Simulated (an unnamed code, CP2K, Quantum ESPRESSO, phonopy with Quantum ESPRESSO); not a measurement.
## Sr3Al (Fm-3m): frozen phonons in the unit cell

Aim: the zone-centre modes of Sr3Al (Fm-3m) from the forces on displaced atoms, in more than one program.

Main program and level: unnamed code; DFT LDA, scalar-relativistic, plane waves, PAW (first level).

The structure was built from a prototype and need not be the compound's stable phase.

## (1) Starting point

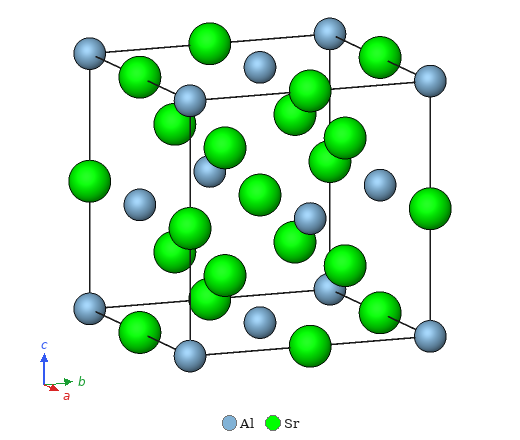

The cell as given, slightly off an axis (aluminium light blue, strontium green). This picture shows the conventional cell, with its axes. Some periodic images of atoms are drawn too.

## (2) A first look

A cheap run with smearing and empty bands tells whether the crystal has a gap, which sets the smearing width and the k meshes later on.

Input file input.yaml:

```yaml
crystal:
  lattice:
    - [-4.43308395, 0.0, 4.43308395]
    - [0.0, 4.43308395, 4.43308395]
    - [-4.43308395, 4.43308395, 0.0]
  atoms:
    - { symbol: Al, position: [0.0, 0.0, 0.0] }
    - { symbol: Sr, position: [0.5, 0.5, 0.5] }
    - { symbol: Sr, position: [0.75, 0.75, 0.75] }
    - { symbol: Sr, position: [0.25, 0.25, 0.25] }
kpoints:
  mp_grid: { grid: [4, 4, 4] }
hamiltonian:
  xc: lda
scf:
  occupations: { method: gaussian, width: 0.1 }
output:
  forces: true
  stress: true
  eigenvalues: true
```

The run is started by

```console
dft run input.yaml --threads 2 --pin off --max-ram 5120MiB --backend cpu --events-out ev --progress --plain --runs-dir out
```

Numbers of over 12 decimals in the logs are rounded to 6 here.

Output:

```text
Engine: dft, aarch64-unknown-linux-gnu
Pseudopotentials: kind: paw
Pseudopotential: Al, paw, valence charge 3, recommended cutoff 420 eV (normal), Al.paw
Pseudopotential: Sr, paw, valence charge 10, recommended cutoff 420 eV (normal), Sr.paw
Functional definition: SPW92
  exchange = slater_x
  correlation = pw_c
Crystal: 4 atoms, lattice volume = 174.240 Å³
Basis set: ecut = 420 eV, 3479 PW (Γ)
Bands: 21, of which v1, the nominal top of the filled ones, is band 17 counted from 1 (16 counted from 0)
Symmetry: 48 space group operations
Space group: Fm-3m (ITA 225), of the structure as read, at distance tolerance 5.6e-5 Å
k-points: 8 of 64
Non-local potential: Al, projectors of the file, l = 0: 2, l = 1: 2, l = 2: 1
Non-local potential: Sr, projectors of the file, l = 0: 3, l = 1: 2, l = 2: 2
PAW form: soft (Blöchl's): semilocal exchange-correlation on the pseudo side does not see the compensation charge
[...]
E_smearing   = -0.006278  (= −TS)
  E_closure    = 0.000000  (closes the sum)
  Σ components = -10845.312959   (vs F -10845.312959, Δ=0.00e0)
--- Forces (eV/Å), atoms counted from 1 ---
  atom   1  Al     0.00000000     0.00000000    -0.00000000
  atom   2  Sr     0.00000000     0.00000000    -0.00000000
  atom   3  Sr     0.00000000     0.00000000    -0.00000000
  atom   4  Sr    -0.00000000     0.00000000     0.00000000
  max |Σ_I F_I| component: 1.39e-17 eV/Å
--- Stress (GPa, compression-positive) ---
       -3.176928       0.000000       0.000000
        0.000000      -3.176928       0.000000
        0.000000       0.000000      -3.176928
  P = ⅓ Tr σ = -3.1769 GPa (-31.769 kbar)
--- Band table (eV; the first three rows and the last of 8) ---
  k-point 0: bands = [... 13 lower, 4.7461, 4.7854, 4.7854, 4.7854, 5.3236, 5.3236, 6.1657, 6.1657]
  k-point 1: bands = [... 13 lower, 3.4189, 4.6770, 4.6770, 5.5518, 5.7250, 5.7250, 6.1863, 6.1863]
  k-point 2: bands = [... 13 lower, 2.7056, 4.6378, 4.6378, 5.5799, 5.7793, 6.1294, 6.1294, 6.2540]
  k-point 7: bands = [... 13 lower, 3.5669, 3.5669, 3.8802, 5.2300, 6.0231, 6.0231, 6.6352, 6.6519]
[key lines of the parts left out:]
SCF converged after 6 iterations
Free energy (F): -10845.312959 eV
Fermi energy:    5.080115 eV
```

Run time: 0.85 s. Hardware: 2 threads of Arm Neoverse V2, shared host; peak memory 0.34 GiB.

Worked out from the results:

| Item | Value |
| --- | --- |
| pressure | -3.177 GPa |
| volume per atom | 43.56 Å³ |
| gap on the k-mesh | 0 eV |

No gap opens on this mesh, so smearing is kept; the start stands at -3.2 GPa.

## (3) Relaxation

Harmonic phonons need atoms free of forces, and the cell at zero pressure is wanted, so the reference level first brings cell and atoms to rest.

input.yaml, as its differences from that of step 2:

```diff
@@ -11,3 +11,3 @@
 kpoints:
-  mp_grid: { grid: [4, 4, 4] }
+  mp_grid: { grid: [8, 8, 8] }
 hamiltonian:
@@ -20 +20,10 @@
   eigenvalues: true
+  write_density: true
+  write_potential: true
+  elf: true
+  volumetric_format: npy
+relax:
+  adjacent_minimum: "off"
+  f_tol: 0.005
+  max_steps: 80
+  cell: { stress_tol: 0.05 }
```

Output:

```text
[...]
Crystal: 4 atoms, lattice volume = 174.240 Å³
Basis set: ecut = 420 eV, 3479 PW (Γ)
Bands: 21, of which v1, the nominal top of the filled ones, is band 17 counted from 1 (16 counted from 0)
Symmetry: 48 space group operations
[...]
k-points: 29 of 512
[...]
SCF iter   1: F=—  HF=-10845.331863 eV  |F-HF|=—  |Δ(HF+E_count)|=         —  Δρ=3.43e-3  dr2=1.17e-2  ethr=1.77e-3  ⟨swp⟩=9.8  Hψ=3742  notcnv=0
[...]
SCF iter   6: F=-10845.330036 eV  HF=-10845.330036 eV  |F-HF|=2.93e-8  |Δ(HF+E_count)|=   1.97e-7  Δρ=4.17e-6  dr2=5.77e-8  ethr=3.03e-10  ⟨swp⟩=11.5  Hψ=5547  notcnv=0
SCF 1 converged in 6 iterations: F = -10845.330036 eV  dr2 = 5.77e-8
[...]
relax step   1: F+E_penalty+E_count = -10845.33003589 eV  Δ(F+E_penalty+E_count) = +0.000e0 eV  max|allowed force component| = 2.139e-17 eV/Å  Δτ_max = 0.0000 Å  P = -3.231 GPa  Ω = 174.240 Å³  (6 SCF iters, dr2 threshold 1.00e-7 eV, accepted)
[...]
relax step   2: F+E_penalty+E_count = -10845.60823882 eV  Δ(F+E_penalty+E_count) = -2.782e-1 eV  max|allowed force component| = 6.765e-17 eV/Å  Δτ_max = 0.0000 Å  P = -2.216 GPa  Ω = 158.193 Å³  energy of the carried Pulay correction = +6.388e-4 eV  (5 SCF iters, dr2 threshold 4.00e-7 eV, accepted)
[...]
relax step   4: F+E_penalty+E_count = -10845.75678166 eV  Δ(F+E_penalty+E_count) = -5.371e-3 eV  max|allowed force component| = 6.129e-17 eV/Å  Δτ_max = 0.0000 Å  P = -0.091 GPa  Ω = 139.471 Å³  energy of the carried Pulay correction = +1.467e-3 eV  (4 SCF iters, dr2 threshold 4.00e-7 eV, accepted)
[...]
relax step   6: F+E_penalty+E_count = -10845.75632758 eV  Δ(F+E_penalty+E_count) = +6.539e-4 eV  max|allowed force component| = 9.252e-17 eV/Å  Δτ_max = 0.0000 Å  P = -0.001 GPa  Ω = 138.845 Å³  stress off target by 9.31e-4 GPa  SCF on the basis re-selected at this cell (its energy is not comparable with the rows above)  (5 SCF iters)
basis re-selected at this cell: Δ(F+E_penalty+E_count) = +6.539e-4 eV, ΔP = -0.005 GPa vs the last step (what re-selecting the basis moved, of the pressure what is left beyond the Pulay correction that the steps carried, after the strain that the cell walked since its last selection, with what the two solves' SCF thresholds leave and, on support functions, any second-order correction that the steps lacked; it is no measure of the basis error at this ecutwfc). The dense FFT grid was sized anew with the basis: this SCF ran on 40×40×40 points, the steps before it on 45×45×45, so part of this shift can come from that change (see relax.cell in the input reference). [rest of the remark cut]
SCF converged after 5 iterations
Free energy (F): -10845.756328 eV
[...]
Internal energy: -10845.741006 eV  (E = F + TS)
E sigma→0 (E₀):  -10845.748667 eV
Entropy (-TS):   -0.015322 eV (-3.830 meV/atom)
Fermi energy:    6.986502 eV
[...]
--- Stress (GPa, compression-positive) ---
       -0.000931      -0.000000       0.000000
       -0.000000      -0.000931      -0.000000
        0.000000      -0.000000      -0.000931
  P = ⅓ Tr σ = -0.0009 GPa (-0.009 kbar)
--- Band table (eV; the first three rows and the last of 29) ---
  k-point 0: bands = [... 13 lower, 6.4262, 6.4262, 6.4262, 6.8261, 6.8261, 7.4852, 8.2666, 8.2666]
  k-point 1: bands = [... 13 lower, 5.9342, 6.3269, 6.3269, 7.0602, 7.0602, 8.0438, 8.1349, 8.2451]
  k-point 2: bands = [... 13 lower, 5.2769, 6.2428, 6.2428, 7.4988, 7.4988, 7.6550, 8.2105, 8.2105]
  k-point 28: bands = [... 13 lower, 5.3250, 5.3250, 5.9203, 6.9087, 7.9267, 7.9267, 8.5793, 8.8411]
--- Relaxed structure (5 steps of the walk, 5 accepted, 1 SCFs on fresh bases) ---
  F+E_penalty+E_count = -10845.75632758 eV   max|allowed force component| = 9.252e-17 eV/Å   (the final SCF, on the basis selected at the relaxed cell)
  cell:  # Å, volume = 138.8450 Å³
    - [-4.109920, 0, 4.109920]
    - [0, 4.109920, 4.109920]
    - [-4.109920, 4.109920, 0]
  atoms:
    - { symbol: Al, position: [0, 0, 0] }
    - { symbol: Sr, position: [0.5, 0.5, 0.5] }
    - { symbol: Sr, position: [0.75, 0.75, 0.75] }
    - { symbol: Sr, position: [0.25, 0.25, 0.25] }
```

Wall time 15 s (2 threads); peak memory 0.43 GiB; 29 s of CPU time.

Step by step:

```csv
step,energy less that of the first step (eV),largest force component (eV/Å),pressure (GPa),volume (Å³)
1,0.0000,0.0000,-3.23,174.24
2,-0.2782,0.0000,-2.22,158.19
3,-0.4214,0.0000,0.55,135.48
4,-0.4267,0.0000,-0.09,139.47
5,-0.4269,0.0000,0.00,138.84
6*,-0.4263,0.0000,0.00,138.84
```

Relaxation steps marked * repeat the geometry before them on a plane-wave basis chosen anew for their cell, so energy and pressure can jump there.

The run keeps the 48 symmetry operations that it works with, so distortions that break them were not tested.

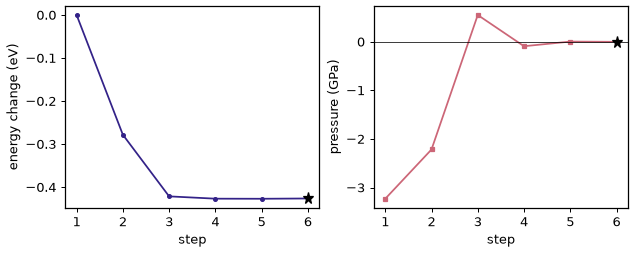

Energy and pressure along the relaxation. Stars mark steps on a basis chosen anew.

```csv
"conventional cell, symmetrised",before,after,change
a (Å),8.866,8.220,-7.3 %
b (Å),8.866,8.220,-7.3 %
c (Å),8.866,8.220,-7.3 %
volume (Å³/atom),43.56,34.71,-20.3 %
```

The relaxed structure:

```xyz
4
Lattice="-4.1099 0.0000 4.1099 0.0000 4.1099 4.1099 -4.1099 4.1099 0.0000" Properties=species:S:1:pos:R:3 pbc="T T T"
Al    0.0000    0.0000    0.0000
Sr   -4.1099    4.1099    4.1099
Sr   -6.1649    6.1649    6.1649
Sr   -2.0550    2.0550    2.0550
```

Numbers from this step:

```yaml
pressure: -9.31e-4 GPa
volume_per_atom: 34.71 Å³
```

## (4) Relaxing the cell and atoms

The search is taken up again from its last cell.

input.yaml, as its differences from that of step 3:

```diff
@@ -2,5 +2,5 @@
   lattice:
-    - [-4.43308395, 0.0, 4.43308395]
-    - [0.0, 4.43308395, 4.43308395]
-    - [-4.43308395, 4.43308395, 0.0]
+    - [-4.1099200737, 0.0, 4.1099200737]
+    - [0.0, 4.1099200737, 4.1099200737]
+    - [-4.1099200737, 4.1099200737, 0.0]
   atoms:
```

Output:

```text
[...]
Crystal: 4 atoms, lattice volume = 138.845 Å³
Basis set: ecut = 420 eV, 2733 PW (Γ)
Bands: 21, of which v1, the nominal top of the filled ones, is band 17 counted from 1 (16 counted from 0)
Symmetry: 48 space group operations
[...]
k-points: 29 of 512
[...]
SCF iter   1: F=—  HF=-10845.760034 eV  |F-HF|=—  |Δ(HF+E_count)|=         —  Δρ=4.30e-3  dr2=2.02e-2  ethr=1.77e-3  ⟨swp⟩=9.3  Hψ=3664  notcnv=0
[...]
SCF iter   6: F=-10845.756328 eV  HF=-10845.756328 eV  |F-HF|=1.39e-8  |Δ(HF+E_count)|=   3.26e-7  Δρ=5.73e-6  dr2=4.37e-8  ethr=3.03e-10  ⟨swp⟩=12.3  Hψ=5869  notcnv=0
SCF 1 converged in 6 iterations: F = -10845.756328 eV  dr2 = 4.37e-8
[...]
relax step   1: F+E_penalty+E_count = -10845.75632757 eV  Δ(F+E_penalty+E_count) = +0.000e0 eV  max|allowed force component| = 7.517e-17 eV/Å  Δτ_max = 0.0000 Å  P = -0.001 GPa  Ω = 138.845 Å³  (6 SCF iters, dr2 threshold 1.00e-7 eV, accepted)
[...]
eigensolver tolerance schedule: the retry pair's looser diagonalisation over-reported the residual by 1483.46 of it (diagonalisation noise at 0.11 of the residual, at the tolerance the schedule requests for it); recorded, not acted on — ethr = c·dr2/N_el stays at c = 1.0e-1
[...]
SCF 2 converged in 5 iterations: F = -10845.756328 eV  dr2 = 2.95e-12
relax step   2: F+E_penalty+E_count = -10845.75632758 eV  Δ(F+E_penalty+E_count) = -8.578e-9 eV  max|allowed force component| = 4.626e-17 eV/Å  Δτ_max = 0.0000 Å  P = -0.001 GPa  Ω = 138.845 Å³  stress off target by 9.30e-4 GPa  SCF on the basis re-selected at this cell (its energy is not comparable with the rows above)  (5 SCF iters)
basis re-selected at this cell: Δ(F+E_penalty+E_count) = -8.578e-9 eV, ΔP = -0.000 GPa vs the last step (what re-selecting the basis moved, of the pressure what is left beyond the Pulay correction that the steps carried, after the strain that the cell walked since its last selection, with what the two solves' SCF thresholds leave and, on support functions, any second-order correction that the steps lacked; it is no m [...]
SCF converged after 5 iterations
Free energy (F): -10845.756328 eV
[...]
Internal energy: -10845.741006 eV  (E = F + TS)
E sigma→0 (E₀):  -10845.748667 eV
Entropy (-TS):   -0.015322 eV (-3.830 meV/atom)
Fermi energy:    6.986502 eV
[...]
--- Stress (GPa, compression-positive) ---
       -0.000930       0.000000       0.000000
        0.000000      -0.000930       0.000000
        0.000000      -0.000000      -0.000930
  P = ⅓ Tr σ = -0.0009 GPa (-0.009 kbar)
--- Band table (eV; the first three rows and the last of 29) ---
  k-point 0: bands = [... 13 lower, 6.4262, 6.4262, 6.4262, 6.8261, 6.8261, 7.4852, 8.2666, 8.2666]
  k-point 1: bands = [... 13 lower, 5.9342, 6.3269, 6.3269, 7.0602, 7.0602, 8.0438, 8.1349, 8.2451]
  k-point 2: bands = [... 13 lower, 5.2769, 6.2428, 6.2428, 7.4988, 7.4988, 7.6550, 8.2105, 8.2105]
  k-point 28: bands = [... 13 lower, 5.3250, 5.3250, 5.9203, 6.9087, 7.9267, 7.9267, 8.5793, 8.8411]
--- Relaxed structure (1 steps of the walk, 1 accepted, 1 SCFs on fresh bases) ---
[...]
cell:  # Å, volume = 138.8450 Å³
    - [-4.1099200737, 0.0, 4.1099200737]
    - [0.0, 4.1099200737, 4.1099200737]
    - [-4.1099200737, 4.1099200737, 0.0]
  atoms:
    - { symbol: Al, position: [0.0, 0.0, 0.0] }
    - { symbol: Sr, position: [0.5, 0.5, 0.5] }
    - { symbol: Sr, position: [0.75, 0.75, 0.75] }
    - { symbol: Sr, position: [0.25, 0.25, 0.25] }
```

Run time: 4.9 s. Hardware: 2 threads; peak memory 0.38 GiB.

Little changed from the start: no atom moved by 0.005 Å and no cell edge by 0.1 %.

Numbers from this step:

- pressure: -9.30e-4 GPa

## (5) Tight relaxation

Linear response wants forces and stress near zero, so the relaxation is tightened. Mesh or smearing change with it, which can move the cell a little.

input.yaml, the sections that differ from step 4:

```yaml
scf:
  occupations: { method: methfessel_paxton, width: 0.15 }
output:
  forces: true
  stress: true
  eigenvalues: true
relax:
  adjacent_minimum: "off"
  f_tol: 0.001
  max_steps: 60
  cell: { stress_tol: 0.01 }
# crystal, kpoints, hamiltonian: as in step 4
```

Output:

```text
[...]
Crystal: 4 atoms, lattice volume = 138.845 Å³
Basis set: ecut = 420 eV, 2733 PW (Γ)
Bands: 21, of which v1, the nominal top of the filled ones, is band 17 counted from 1 (16 counted from 0)
Symmetry: 48 space group operations
[...]
k-points: 29 of 512
[...]
SCF iter   1: F=—  HF=-10845.751504 eV  |F-HF|=—  |Δ(HF+E_count)|=         —  Δρ=4.30e-3  dr2=1.96e-2  ethr=1.77e-3  ⟨swp⟩=9.1  Hψ=3613  notcnv=0
[...]
SCF iter   6: F=-10845.747950 eV  HF=-10845.747950 eV  |F-HF|=1.35e-8  |Δ(HF+E_count)|=   3.32e-7  S|Δr|=    0.00e0  Δρ=5.76e-6  dr2=4.38e-8  ethr=3.03e-10  ⟨swp⟩=6.3  Hψ=3852  notcnv=0
SCF 1 converged in 6 iterations: F = -10845.747950 eV  dr2 = 4.38e-8
[...]
relax step   1: F+E_penalty+E_count = -10845.74795014 eV  Δ(F+E_penalty+E_count) = +0.000e0 eV  max|allowed force component| = 5.146e-17 eV/Å  Δτ_max = 0.0000 Å  P = +0.002 GPa  Ω = 138.845 Å³  (6 SCF iters, dr2 threshold 1.00e-7 eV, accepted)
[...]
SCF 2 converged in 6 iterations: F = -10845.747950 eV  dr2 = 1.21e-13
relax step   2: F+E_penalty+E_count = -10845.74795015 eV  Δ(F+E_penalty+E_count) = -8.629e-9 eV  max|allowed force component| = 5.320e-17 eV/Å  Δτ_max = 0.0000 Å  P = +0.002 GPa  Ω = 138.845 Å³  stress off target by 2.26e-3 GPa  SCF on the basis re-selected at this cell (its energy is not comparable with the rows above)  (6 SCF iters)
[...]
SCF converged after 6 iterations
Stability not checked: this state was not tested for a lower state beside it, because cold or Methfessel-Paxton smearing, or corrected tetrahedra, fill the levels in a way that the test cannot read (fill_not_monotonic; see scf.lower_state_search)
Free energy (F): -10845.747950 eV
[...]
Internal energy: -10845.748616 eV  (E = F + TS)
E sigma→0 (E₀):  -10845.748117 eV
Entropy (-TS):   0.000666 eV (0.167 meV/atom)
Fermi energy:    6.982779 eV
[...]
--- Stress (GPa, compression-positive) ---
        0.002264       0.000000      -0.000000
       -0.000000       0.002264      -0.000000
       -0.000000      -0.000000       0.002264
  P = ⅓ Tr σ = 0.0023 GPa (0.023 kbar)
--- Band table (eV; the first three rows and the last of 29) ---
  k-point 0: bands = [... 13 lower, 6.4271, 6.4271, 6.4271, 6.8256, 6.8256, 7.4865, 8.2658, 8.2658]
  k-point 1: bands = [... 13 lower, 5.9351, 6.3275, 6.3275, 7.0599, 7.0599, 8.0433, 8.1357, 8.2443]
  k-point 2: bands = [... 13 lower, 5.2776, 6.2435, 6.2435, 7.4985, 7.4985, 7.6544, 8.2096, 8.2096]
  k-point 28: bands = [... 13 lower, 5.3254, 5.3254, 5.9202, 6.9091, 7.9262, 7.9262, 8.5781, 8.8406]
--- Relaxed structure (1 steps of the walk, 1 accepted, 1 SCFs on fresh bases) ---
[...]
cell:  # Å, volume = 138.8450 Å³
    - [-4.1099200737, 0.0, 4.1099200737]
    - [0.0, 4.1099200737, 4.1099200737]
    - [-4.1099200737, 4.1099200737, 0.0]
  atoms:
    - { symbol: Al, position: [0.0, 0.0, 0.0] }
    - { symbol: Sr, position: [0.5, 0.5, 0.5] }
    - { symbol: Sr, position: [0.75, 0.75, 0.75] }
    - { symbol: Sr, position: [0.25, 0.25, 0.25] }
```

It took 4.6 s on 2 threads; peak memory 0.38 GiB.

Little changed from the start: no atom moved by 0.005 Å and no cell edge by 0.1 %.

Numbers from this step:

```yaml
pressure: 0.002264 GPa
```

The pressure is down to 0.002 GPa, small enough for phonons.

(Continued in part 2 of 2.)

[Host names and launcher messages were left out of these logs when they were recorded.]

[Logs are printed without paths, hosts, clocks, repeated set-up lines and the standing remarks that a program may print on its own settings, such as how far it seeks lower states.]

[Hosts, paths, dates, database ids (printed as entryN), source tags and the programs' standing remarks are cut or masked in the printed files.]

[This study's Quantum ESPRESSO runs used version 7.5.]
